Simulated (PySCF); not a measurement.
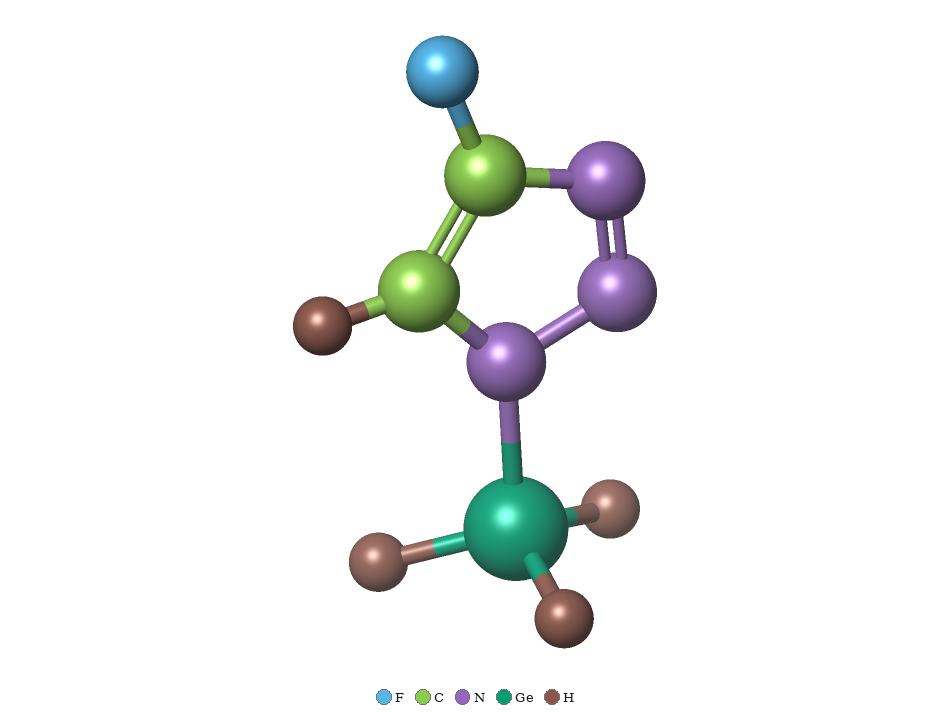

A ball-and-stick model of a molecule.

Computed geometry: GFN2-xTB optimisation. No frequency run is at hand to confirm it as a minimum.

**Which formula does it have?**

C2H4FGeN3, 11 atoms: 2 carbon, 4 hydrogen, 1 fluorine, 1 germanium and 3 nitrogen.

**How many bonds of each kind are drawn?**

3 Ge–H, 2 C–N, 2 N–N, 1 C–F, 1 C–C, 1 Ge–N, 1 C–H.

**Give the symmetry (Schoenflies symbol).**

C1.

The parts below concern this one geometry. Atoms keep their numbers from picture to picture.

Electronic properties

No frequency run is at hand to confirm it as a minimum. Method: B3LYP/pcJ-1 (pcSseg-1 on Ge), gas phase (PySCF 2.14.0).

**Estimate the dipole moment.**

5.23 D.

**What is the HOMO energy (Kohn–Sham orbital)?**

−7.25 eV.

**Estimate the HOMO–LUMO gap.**

6.61 eV.

Spin–spin coupling

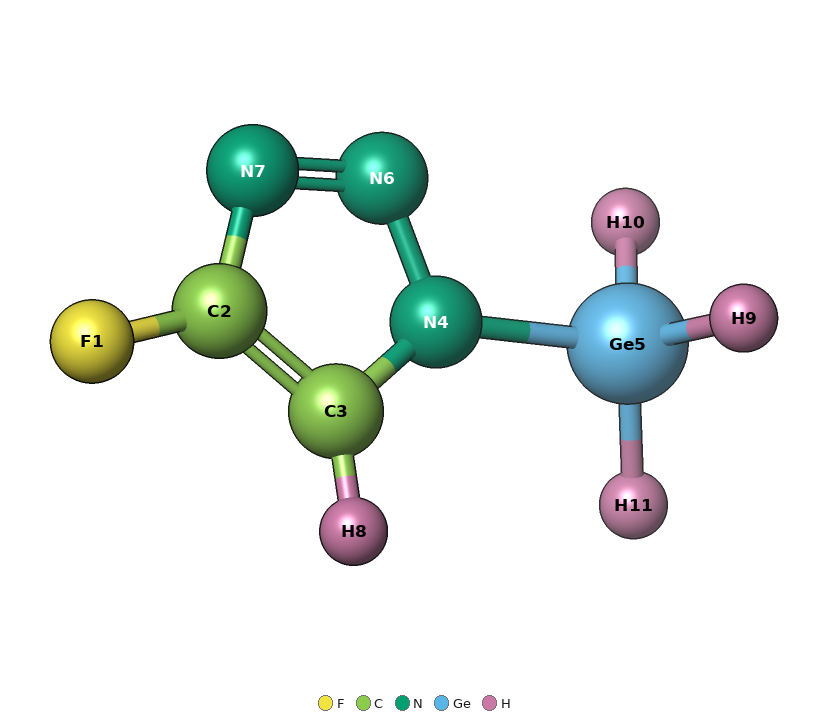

No frequency run is at hand to confirm it as a minimum. Level of theory: B3LYP/pcJ-1 (pcSseg-1 on Ge) indirect spin-spin coupling, non-relativistic, gas phase (PySCF 2.14.0). Isotopes: 13C, 19F, 1H, 15N.

Give the spin–spin coupling constants of these pairs, with the number of bonds between them: C2/N7, C3/N4, C2/N6, C3/N7, F1/N6, N6/H11, N6/H8.

```json
{"pair": "C2, N7", "bonds apart": "1", "J (Hz)": "3.4"}
{"pair": "C3, N4", "bonds apart": "1", "J (Hz)": "−12.8"}
{"pair": "C2, N6", "bonds apart": "2", "J (Hz)": "5.7"}
{"pair": "C3, N7", "bonds apart": "2", "J (Hz)": "−0.8"}
{"pair": "F1, N6", "bonds apart": "3", "J (Hz)": "7.9"}
{"pair": "N6, H11", "bonds apart": "3", "J (Hz)": "−5.1"}
{"pair": "N6, H8", "bonds apart": "3", "J (Hz)": "−0.7"}
```

Density functionals are unreliable for couplings to fluorine, so those rows may be far off.

Quadrupole coupling

No frequency run is at hand to confirm it as a minimum. Electric field gradients from the ground-state density, B3LYP/pcJ-1 (pcSseg-1 on Ge) (PySCF 2.14.0), non-relativistic apart from any core potentials.

Give the largest field-gradient component, the quadrupole coupling constant and the asymmetry for 14N at N4 (Q = 20.44 mb), 73Ge at Ge5 (Q = −196 mb), 14N at N6 (Q = 20.44 mb), 14N at N7 (Q = 20.44 mb).

| atom | V_zz (a.u.) | e²qQ/h (MHz) | η |
| --- | --- | --- | --- |
| N4 | 0.466 | 2.24 | 0.81 |
| Ge5 | 1.966 | −90.5 | 0.16 |
| N6 | −1.006 | −4.83 | 0.67 |
| N7 | −1.041 | −5.00 | 0.15 |

The geometry is semi-empirical. Around Ge such bond lengths and angles can be off by a tenth of an ångström or more and by several degrees, and values that hang on the shape move with them.

The PySCF run behind this (11 atoms in its input) took 1.8 min on one thread of Arm Neoverse N1, with a peak memory of 0.98 GiB. The host was shared with other jobs, which can slow a run.
